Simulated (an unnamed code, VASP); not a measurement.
## WS2 (bilayer of 2H-WS2 monolayer) in two plane-wave programs

One calculation is typed for both programs; each brings its own data sets and cutoff. How far apart do they land?

Main program and level: unnamed code; plane waves, with VASP 6.6.1 beside it; single point at PBE with D3(BJ) and band structure at PBE with D3(BJ).

## 1. The starting structure

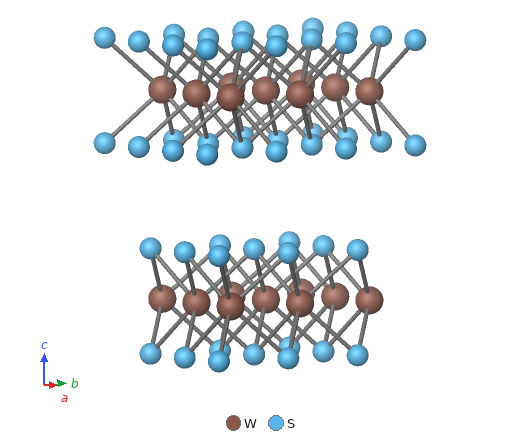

Start, viewed from the side, with the c axis up; tungsten brown, sulfur blue. 3×3×1 cells are drawn. Bonds to atoms that aren't drawn are left out. Some periodic images of atoms are drawn too.

The cell holds 6 atoms: 2 W and 4 S. Cell: a = 3.153 Å, b = 3.153 Å, c = 26.401 Å, α = 90.0°, β = 90.0°, γ = 120.0°. As first built, before any earlier steps moved the atoms: upper sheet turned by 180 degrees, shifted by (0.67, 0.33). Vacuum lies along c.

## 2. The unnamed code: single point, PBE with D3(BJ)

The unnamed code runs on its default PAW (the set named soft_2) files.

A single point gives forces, pressure and levels at one fixed geometry, so differences don't come from the geometry; what else differs is listed under the comparison.

Contents of input.yaml:

```yaml
crystal:
  lattice:
    - [3.1525819104, 0.0, 0.0]
    - [-1.5762909552, 2.7302160219, 0.0]
    - [0.0, 0.0, 26.4011883616]
  atoms:
    - { symbol: W, position: [0.33333333, 0.66666667, 0.38162286] }
    - { symbol: W, position: [0.33333333, 0.66666667, 0.61837714] }
    - { symbol: S, position: [0.66666667, 0.33333333, 0.3219552] }
    - { symbol: S, position: [0.66666667, 0.33333333, 0.44129052] }
    - { symbol: S, position: [1.0, 0.0, 0.55870948] }
    - { symbol: S, position: [1.0, 0.0, 0.6780448] }
hamiltonian:
  xc: pbe
  pseudopotentials: { kind: paw }
  dispersion: d3bj
kpoints:
  mp_grid: { grid: [12, 12, 1] }
scf:
  occupations: { method: gaussian, width: 0.03 }
  n_extra_bands: 5
efield:
  axis: 3
  dipole_correction: true
  ramp_width: 0.04
output:
  forces: true
  eigenvalues: true
```

Run with:

```console
> dft run input.yaml --threads 4 --pin off --max-ram 9216MiB --backend cpu --events-out ev --progress --plain --runs-dir out
```

Numbers of over 12 decimals in the logs are rounded to 6 here.

Output:

```text
scf.n_extra_bands = 5 over 26 filled bands (N_el = 52.0): the run solves 31 bands
Engine: dft, aarch64-unknown-linux-gnu
Pseudopotentials: kind: paw
Pseudopotential: W, paw, valence charge 14, recommended cutoff 420 eV (normal), W.paw
Pseudopotential: S, paw, valence charge 6, recommended cutoff 420 eV (normal), S.paw
Functional definition: PBE
  parameter kappa = 0.804
  parameter beta = 0.066725
  exchange = pbe_x(kappa = kappa, mu = beta*pi^2/3)
  correlation = pbe_c(beta = beta)
Crystal: 6 atoms, lattice volume = 227.241 Å³
Basis set: ecut = 420 eV, 4409 PW (Γ), exchange–correlation on 48×48×360 points (8 copies of the dense FFT grid, shifted against one another)
Bands: 31, of which v1, the nominal top of the filled ones, is band 26 counted from 1 (25 counted from 0)
Symmetry: 6 space group operations
k-points: 19 of 144 (time reversal used)
Non-local potential: W, projectors of the file, l = 0: 3, l = 1: 2, l = 2: 2, l = 3: 1
Non-local potential: S, projectors of the file, l = 0: 2, l = 1: 2, l = 2: 2
PAW form: soft (Blöchl's): semilocal exchange-correlation on the pseudo side does not see the compensation charge
PAW one-centre angular grid: W, 590 points (default); XC on 64 Gauss nodes
PAW one-centre angular grid: S, 110 points (default); XC on 64 Gauss nodes
Initial density: superposition of atomic densities (neutral atoms: chi_scale 0, normalization atom), corrected by the library's trained network
Initial wavefunctions: pseudopotential atomic-orbital guess
Functional: x = pbe(κ = 0.804, μ = 0.219515), c = pbe(β = 0.066725)
SCF iter   1: F=—  HF=-24384.973590 eV  |F-HF|=—  |Δ(HF+E_count)|=         —  Δρ=3.85e-3  dr2=4.70e-2  ethr=1.77e-3  p=-0.000 e·Å  D=-1.60e-14 V/Å  ΔV_dip=0.00 eV  dr2_dipole=1.86e-8  V_vac-E_F(+/−)=4.79/4.79 eV  ⟨swp⟩=8.8  Hψ=3143  notcnv=0
efield: sawtooth ramp at fractional position 0.9800 (placed from the atoms, in the widest stretch of the axis that holds none; the zero of the levels goes with the place), width 0.0400; the density the first Hamiltonian is built on has a dipole p = -0.000 e·Å; the dipole correction subtracts the counter field D = -1.60e-14 V/Å, which shifts the + side's vacuum level by +0.00 eV against the − side's; the planar-averaged density in the ramp window peaks in size at 4.2e-5 e/Å³
preconditioner: auto → none  [insulator: Δε(μ)=1.501 eV  Ē_g=8.277 eV  σ=0.030 eV  W_gap=1.00  n_scr=16 (ndim 8)  ℏωp=14.8 eV  f_vac=0.518  D(μ)=0.00/eV (n_scr^D=0)  ε∞_Penn≈4.2]
SCF iter   2: F=—  HF=-24385.017116 eV  |F-HF|=—  |Δ(HF+E_count)|=   4.35e-2  Δρ=4.66e-3  dr2=3.80e-1  ethr=9.04e-5  p=-0.000 e·Å  D=-8.61e-5 V/Å  ΔV_dip=0.00 eV  dr2_dipole=7.21e-7  V_vac-E_F(+/−)=4.82/4.82 eV  ⟨swp⟩=4.5  Hψ=1580  notcnv=0  defer=17
SCF iter   3: F=—  HF=-24384.982935 eV  |F-HF|=—  |Δ(HF+E_count)|=   3.42e-2  Δρ=2.06e-3  dr2=5.82e-2  ethr=9.04e-5  p=0.000 e·Å  D=6.05e-5 V/Å  ΔV_dip=-0.00 eV  dr2_dipole=2.10e-7  V_vac-E_F(+/−)=4.52/4.52 eV  ⟨swp⟩=5.3  Hψ=1492  notcnv=0  defer=17
SCF iter   4: F=—  HF=-24384.978863 eV  |F-HF|=—  |Δ(HF+E_count)|=   4.07e-3  Δρ=1.41e-3  dr2=4.58e-3  ethr=9.04e-5  p=-0.000 e·Å  D=-1.13e-5 V/Å  ΔV_dip=0.00 eV  dr2_dipole=1.08e-8  V_vac-E_F(+/−)=4.69/4.69 eV  ⟨swp⟩=2.9  Hψ=937  notcnv=0  defer=17
SCF iter   5: F=—  HF=-24384.980849 eV  |F-HF|=—  |Δ(HF+E_count)|=   1.99e-3  Δρ=4.50e-4  dr2=1.85e-4  ethr=8.81e-6  p=0.000 e·Å  D=1.20e-5 V/Å  ΔV_dip=-0.00 eV  dr2_dipole=2.32e-8  V_vac-E_F(+/−)=4.62/4.62 eV  ⟨swp⟩=2.1  Hψ=817  notcnv=0  defer=17
SCF iter   6: F=—  HF=-24384.981132 eV  |F-HF|=—  |Δ(HF+E_count)|=   2.84e-4  Δρ=1.10e-4  dr2=1.47e-5  ethr=3.56e-7  p=-0.000 e·Å  D=-1.11e-4 V/Å  ΔV_dip=0.00 eV  dr2_dipole=9.25e-7  V_vac-E_F(+/−)=4.61/4.60 eV  ⟨swp⟩=2.3  Hψ=1013  notcnv=0  defer=17
SCF iter   7: F=—  HF=-24384.981074 eV  |F-HF|=—  |Δ(HF+E_count)|=   5.86e-5  Δρ=6.49e-5  dr2=9.44e-5  ethr=2.83e-8  p=0.001 e·Å  D=8.01e-4 V/Å  ΔV_dip=-0.02 eV  dr2_dipole=4.81e-5  V_vac-E_F(+/−)=4.59/4.61 eV  ⟨swp⟩=2.8  Hψ=1172  notcnv=0  defer=17
SCF iter   8: F=—  HF=-24384.981061 eV  |F-HF|=—  |Δ(HF+E_count)|=   1.24e-5  Δρ=8.27e-6  dr2=3.46e-7  ethr=2.83e-8  p=0.000 e·Å  D=1.17e-5 V/Å  ΔV_dip=-0.00 eV  dr2_dipole=1.04e-8  V_vac-E_F(+/−)=4.60/4.60 eV  ⟨swp⟩=2.3  Hψ=946  notcnv=0  defer=17
SCF iter   9: F=-24384.981062 eV  HF=-24384.981061 eV  |F-HF|=5.38e-8  |Δ(HF+E_count)|=   9.09e-8  Δρ=2.61e-6  dr2=1.64e-8  ethr=1.92e-10  p=0.000 e·Å  D=2.53e-6 V/Å  ΔV_dip=-0.00 eV  dr2_dipole=6.18e-10  V_vac-E_F(+/−)=4.60/4.60 eV  ⟨swp⟩=12.7  Hψ=3290  notcnv=0
SCF 1 converged in 9 iterations: F = -24384.981062 eV  dr2 = 1.64e-8
  greatest PAW one-centre occupation: 1.000 electrons in one spin orbital (limit 2), on the W atom at site 1 (counted from 0), in its partial waves of l = 0
SCF converged after 9 iterations
Free energy (F): -24384.981062 eV
Harris-Foulkes:  -24384.981061 eV  (|F-HF|=5.38e-8)
Internal energy: -24384.981062 eV  (E = F + TS)
E sigma→0 (E₀):  -24384.981062 eV
Fermi energy:    3.259869 eV
Dipole field:    D = -0.000029 V/Å  (p = -0.000036 e·Å, saw-weighted, corrected)
Work function:   Φ+ = 4.6017 eV   Φ− = 4.6009 eV
Levels:          The Fermi level and band energies are counted from a zero that moves with the ramp; work functions are not
--- Per-component energies (eV) ---
  E_band       = -836.042803
  E_kinetic    = 1334.023438
  E_local      = -42872.232785  (includes V_loc(G=0)·N_el)
  E_nonlocal   = 114.716795
  E_hartree    = 20844.232974
  E_xc         = -924.850982
  E_vxc        = -830.760977  (∫ρ·V_xc dr)
  E_paw        = -19526.326110  (= ΣΔE_a)
  E_vpaw       = -270.252997  (= ΣTr[D̂ρ^β])
  E_aug_tail   = -0.000125  (compensation charges beyond the density's cutoff)
  E_efield     = 0.000000  (sawtooth field / dipole correction)
  E_vefield    = 0.000000  (∫n·V_field dr)
  E_ewald      = 16647.645464
  E_disp       = -2.189729  (pairwise vdW)
  E_smearing   = -0.000000  (= −TS)
  E_closure    = 0.000000  (closes the sum)
  Σ components = -24384.981062   (vs F -24384.981062, Δ=0.00e0)
--- Forces (eV/Å), atoms counted from 1 ---
  atom   1  W      0.00000000     0.00000000     0.06585593
  atom   2  W     -0.00000000    -0.00000000    -0.06582890
  atom   3  S      0.00000000    -0.00000000    -0.05861993
  atom   4  S      0.00000000    -0.00000000     0.03212372
  atom   5  S     -0.00000000     0.00000000    -0.03208283
  atom   6  S      0.00000000     0.00000000     0.05858379
  max |Σ_I F_I| component: 3.18e-5 eV/Å
--- Band table (eV; the first three rows and the last of 19) ---
  k-point 0: bands = [... 22 lower, 0.6119, 0.6119, 1.8288, 2.5023, 5.0804, 5.0804, 5.1569, 5.1569, ... 1 higher]
  k-point 1: bands = [... 22 lower, 0.6462, 0.9458, 1.8080, 2.3732, 4.9320, 5.0063, 5.0246, 5.0967, ... 1 higher]
  k-point 2: bands = [... 22 lower, 0.5286, 0.9730, 1.6352, 1.9482, 4.3923, 4.7298, 4.8798, 4.9712, ... 1 higher]
  k-point 18: bands = [... 22 lower, -0.2972, -0.2971, 2.1784, 2.1786, 4.1162, 4.1178, 5.4013, 5.4014, ... 1 higher]
```

Wall time 4.1 s (4 threads of Arm Neoverse V1, shared host); peak memory 0.53 GiB; 16 s of CPU time.

In the SCF lines HF is the Harris–Foulkes energy and dr2 the Hartree energy of the density residual, in eV; the loop may stop once dr2 is under the threshold and the program's other checks hold. Hψ counts applications of the Hamiltonian.

## 3. VASP: single point, PBE with D3(BJ)

The same cell, functional, mesh and smearing now go to VASP, with its own data sets and cutoff.

Lines of VASP's logs that name or quote its potential files are left out.

Contents of INCAR:

```
SYSTEM = WS2
PREC = Normal
ENCUT = 350
EDIFF = 1E-05
NELM = 120
ISMEAR = 0
SIGMA = 0.03
LREAL = .FALSE.
ALGO = Fast
GGA = PE
IVDW = 12
NBANDS = 24
LASPH = .TRUE.
LORBIT = 11
LWAVE = .FALSE.
LCHARG = .FALSE.
KPAR = 4
IDIPOL = 3
LDIPOL = .TRUE.
DIPOL = 0.5 0.5 0.5
```

Contents of POSCAR:

```
WS2
1.0
    3.1525819104      0.0000000000      0.0000000000
   -1.5762909552      2.7302160219      0.0000000000
    0.0000000000      0.0000000000     26.4011883616
W S
2 4
Direct
    0.3333333300      0.6666666700      0.3816228600
    0.3333333300      0.6666666700      0.6183771400
    0.6666666700      0.3333333300      0.3219552000
    0.6666666700      0.3333333300      0.4412905200
    1.0000000000      0.0000000000      0.5587094800
    1.0000000000      0.0000000000      0.6780448000
```

Contents of KPOINTS:

```
Automatic mesh
0
Gamma
12 12 1
0 0 0
```

The projector-augmented-wave data sets are W and S (PBE family, release 64).

Run with:

```console
> mpirun -np 4 vasp_std
```

Output:

```text
[banner, memory and clock lines left out]
running    4 mpi-ranks, on    1 nodes
 distrk:  each k-point on    1 cores,    4 groups
 distr:  one band on    1 cores,    1 groups

 POSCAR found type information on POSCAR W S
 POSCAR found :  2 types and       6 ions
 LDA part: xc-table for (Slater+PW92), standard interpolation
 POSCAR, INCAR and KPOINTS ok, starting setup
 FFT: planning ... GRIDC
 FFT: planning ... GRID_SOFT
 FFT: planning ... GRID
 WAVECAR not read
 entering main loop
       N       E                     dE             d eps       ncg     rms          rms(c)
DAV:   1     0.217394550276E+03    0.21739E+03   -0.11538E+04   912   0.879E+02
DAV:   2    -0.271795602760E+02   -0.24457E+03   -0.23825E+03  1376   0.223E+02
DAV:   3    -0.496300517760E+02   -0.22450E+02   -0.22314E+02  1176   0.755E+01
DAV:   4    -0.501993114493E+02   -0.56926E+00   -0.56762E+00  1344   0.137E+01
DAV:   5    -0.502136674160E+02   -0.14356E-01   -0.14348E-01  1152   0.210E+00    0.406E+01
RMM:   6    -0.476404908732E+02    0.25732E+01   -0.95220E+00  1026   0.129E+01    0.159E+01
RMM:   7    -0.473340101635E+02    0.30648E+00   -0.20401E+00  1009   0.763E+00    0.909E+00
RMM:   8    -0.473948249555E+02   -0.60815E-01   -0.10008E+00  1085   0.471E+00    0.274E+00
RMM:   9    -0.473688111114E+02    0.26014E-01   -0.17578E-01  1095   0.281E+00    0.125E+00
RMM:  10    -0.473631942560E+02    0.56169E-02   -0.61406E-02  1117   0.120E+00    0.145E+00
RMM:  11    -0.473634780195E+02   -0.28376E-03   -0.10954E-02  1160   0.599E-01    0.368E-01
RMM:  12    -0.473636912153E+02   -0.21320E-03   -0.37906E-03  1347   0.256E-01    0.249E-01
RMM:  13    -0.473636856255E+02    0.55898E-05   -0.54943E-04  1233   0.102E-01    0.221E-01
RMM:  14    -0.473637798926E+02   -0.94267E-04   -0.17963E-04  1188   0.589E-02    0.443E-02
RMM:  15    -0.473638139975E+02   -0.34105E-04   -0.38211E-05   896   0.284E-02    0.144E-02
RMM:  16    -0.473639534882E+02   -0.13949E-03   -0.29132E-05   840   0.222E-02    0.340E-02
RMM:  17    -0.473639727637E+02   -0.19275E-04   -0.13431E-05   741   0.191E-02    0.226E-02
RMM:  18    -0.473639862411E+02   -0.13477E-04   -0.34924E-06   660   0.112E-02    0.238E-02
RMM:  19    -0.473640036616E+02   -0.17420E-04   -0.25967E-06   581   0.732E-03    0.402E-03
RMM:  20    -0.473640070283E+02   -0.33668E-05   -0.24086E-06   606   0.735E-03
   1 F= -.49553441E+02 E0= -.49553441E+02  d E =-.180536E-19
```

From OUTCAR (step 3):

```text
ion  position               nearest neighbor table
   1  0.333  0.667  0.382-   3 2.41   4 2.41   3 2.41   4 2.41   3 2.41   4 2.41
   2  0.333  0.667  0.618-   5 2.41   6 2.41   5 2.41   6 2.41   5 2.41   6 2.41
   3  0.667  0.333  0.322-   1 2.41   1 2.41   1 2.41
   4  0.667  0.333  0.441-   1 2.41   1 2.41   1 2.41
   5  0.000  0.000  0.559-   2 2.41   2 2.41   2 2.41
   6  0.000  0.000  0.678-   2 2.41   2 2.41   2 2.41

  LATTYP: Found a hexagonal cell.
 ALAT       =     3.1525819104
 C/A-ratio  =     8.3744654737

 Subroutine GETGRP returns: Found 12 space group operations
 (whereof  6 operations were pure point group operations)

The static configuration has the point symmetry C_3v.
 The point group associated with its full space group is D_3d.

 Found     19 irreducible k-points:

   k-points           NKPTS =     19   k-points in BZ     NKDIM =     19   number of bands    NBANDS=     24

   dimension x,y,z NGX =    14 NGY =   14 NGZ =  126
   dimension x,y,z NGXF=    28 NGYF=   28 NGZF=  252

   ENCUT  =  350.0 eV  25.72 Ry    5.07 a.u.   4.81  4.81 40.27*2*pi/ulx,y,z

   NELECT =      36.0000    total number of electrons

 k-points in reciprocal lattice and weights: Automatic mesh
   0.00000000  0.00000000  0.00000000       0.007
   0.08333333 -0.00000000  0.00000000       0.042
   0.16666667 -0.00000000  0.00000000       0.042
   0.25000000 -0.00000000  0.00000000       0.042
   0.33333333 -0.00000000  0.00000000       0.042
   0.41666667 -0.00000000  0.00000000       0.042
   0.50000000 -0.00000000  0.00000000       0.021
   0.08333333  0.08333333  0.00000000       0.042
   0.16666667  0.08333333  0.00000000       0.083
[...]
0.33333333  0.25000000  0.00000000       0.083
   0.33333333  0.33333333  0.00000000       0.014

 dipolmoment           0.000000      0.000000      0.000008 electrons x Angstroem

 average (electrostatic) potential at core
       1 -46.0079       2 -46.0078       3 -91.7837       4 -91.7933       5 -91.7932
       6 -91.7835

 E-fermi :   0.1707

 k-point     1 :       0.0000    0.0000    0.0000
  band No.  band energies     occupation
    ...
     14      -1.8748      2.00000
     15      -1.8686      2.00000
     16      -1.8686      2.00000
     17      -0.6764      2.00000
     18      -0.0104      2.00000
     19       2.5940      0.00000
     20       2.6002      0.00000
     21       2.6749      0.00000
     22       2.7484      0.00000
     23       2.7633      0.00000
    ...

 k-point     2 :       0.0833   -0.0000    0.0000
  band No.  band energies     occupation
    ...
     14      -2.0506      2.00000
     15      -1.8377      2.00000
     16      -1.5417      2.00000
     17      -0.6974      2.00000
     18      -0.1386      2.00000
     19       2.4424      0.00000
     20       2.5229      0.00000
     21       2.5371      0.00000
     22       2.6095      0.00000
     23       2.6578      0.00000
    ...

 k-point     3 :       0.1667   -0.0000    0.0000
  band No.  band energies     occupation
    ...
     14      -2.4797      2.00000
     15      -1.9618      2.00000
     16      -1.5200      2.00000
     17      -0.8693      2.00000
     18      -0.5597      2.00000
     19       1.9020      0.00000
     20       2.2356      0.00000
     21       2.3856      0.00000
     22       2.4776      0.00000
     23       2.5086      0.00000
    ...

 Edisp (eV)   -2.18943

  Total      -0.11104    -0.11104    -0.46644     0.00000     0.00000    -0.00000
  in kB      -0.78287    -0.78287    -3.28864     0.00000     0.00000    -0.00000
  external pressure =       -1.62 kB  Pullay stress =        0.00 kB

  energy-cutoff  :      350.00
  volume of cell :      227.24
      direct lattice vectors                 reciprocal lattice vectors
     3.152581910  0.000000000  0.000000000     0.317200323  0.183135692  0.000000000
    -1.576290955  2.730216022  0.000000000     0.000000000  0.366271384  0.000000000
     0.000000000  0.000000000 26.401188362     0.000000000  0.000000000  0.037877083

 POSITION                                       TOTAL-FORCE (eV/Angst)
 -----------------------------------------------------------------------------------
     -0.00000      1.82014     10.07530         0.000000      0.000000      0.064733
     -0.00000      1.82014     16.32589        -0.000000      0.000000     -0.064733
      1.57629      0.91007      8.50000        -0.000000     -0.000000     -0.000724
      1.57629      0.91007     11.65059         0.000000     -0.000000     -0.022868
      0.00000      0.00000     14.75059        -0.000000      0.000000      0.022868
      0.00000      0.00000     17.90119         0.000000      0.000000      0.000724
 -----------------------------------------------------------------------------------
    total drift:                               -0.000023      0.000013      0.000454

  FREE ENERGIE OF THE ION-ELECTRON SYSTEM (eV)
  ---------------------------------------------------
  free  energy   TOTEN  =       -49.5534413117 eV

  energy  without entropy=      -49.5534413117  energy(sigma->0) =      -49.55344131

 vacuum level on the upper side and lower side of the slab         5.037         5.037

 total charge
# of ion       s       p       d       tot
------------------------------------------
    1        0.568   0.720   4.278   5.566
    2        0.568   0.720   4.278   5.566
    3        1.359   2.362   0.000   3.722
    4        1.361   2.363   0.000   3.724
    5        1.361   2.363   0.000   3.724
    6        1.359   2.362   0.000   3.722
--------------------------------------------------
tot          6.577  10.890   8.556  26.023

[... 3 further parts left out ...]
```

## 4. Comparison

Known differences besides the PAW data sets themselves: the data sets hold 52 valence electrons in the unnamed code (default PAW (the set named soft_2) files) and 36 in VASP; the cutoff is 420 eV in the unnamed code and 350 eV in VASP (PREC = Normal). Total energies have different zeros and are not compared.

Both answers:

| quantity | unnamed code | VASP | difference |
| --- | --- | --- | --- |
| gap on the k mesh (eV) | 1.516 | 1.535 | -0.018 |

Forces (eV/Å; atoms numbered as in POSCAR):

| atom | unnamed code x, y, z | VASP x, y, z |
| --- | --- | --- |
| W1 | 0.000, 0.000, 0.066 | 0.000, 0.000, 0.065 |
| W2 | 0.000, 0.000, -0.066 | 0.000, 0.000, -0.065 |
| S3 | 0.000, 0.000, -0.059 | 0.000, 0.000, -0.001 |
| S4 | 0.000, 0.000, 0.032 | 0.000, 0.000, -0.023 |
| S5 | 0.000, 0.000, -0.032 | 0.000, 0.000, 0.023 |
| S6 | 0.000, 0.000, 0.059 | 0.000, 0.000, 0.001 |

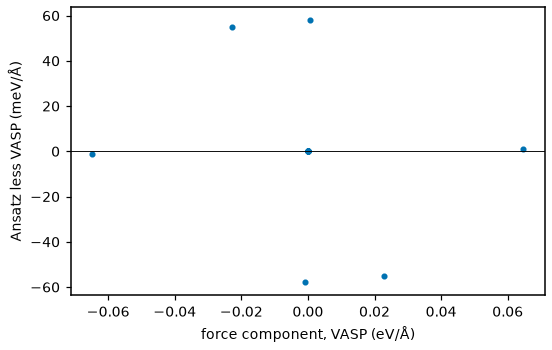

Difference of the force components against their size.

The forces differ by 27 meV/Å r.m.s., which is 116.3 % of the r.m.s. force of 0.02 eV/Å (both taken over all components).

## 5. Looking for the cause

The difference is large enough to ask for its cause, so further runs change the set-up of one program at a time, as the table lists.

```
                                        run  r.m.s. force difference (meV/Å)
                                   as above                               27
   unnamed's larger PAW set (cutoff 880 eV)                               31
norm-conserving potentials (cutoff 1007 eV)                               30
```

Wall times of the further runs, in the table's order: the unnamed code 26 s and the unnamed code 19 s, on 4 threads of Arm Neoverse V1, shared host.

(Part 1 of 2 ends here.)

[Lines on the potential files, build, host, timing and source positions are cut from VASP's logs without a mark.]

[Logs are printed without paths, hosts, clocks, repeated set-up lines and the standing remarks that a program may print on its own settings, such as how far it seeks lower states.]

[Hosts, paths, dates, database ids (printed as entryN), source tags and the programs' standing remarks are cut or masked in the printed files.]
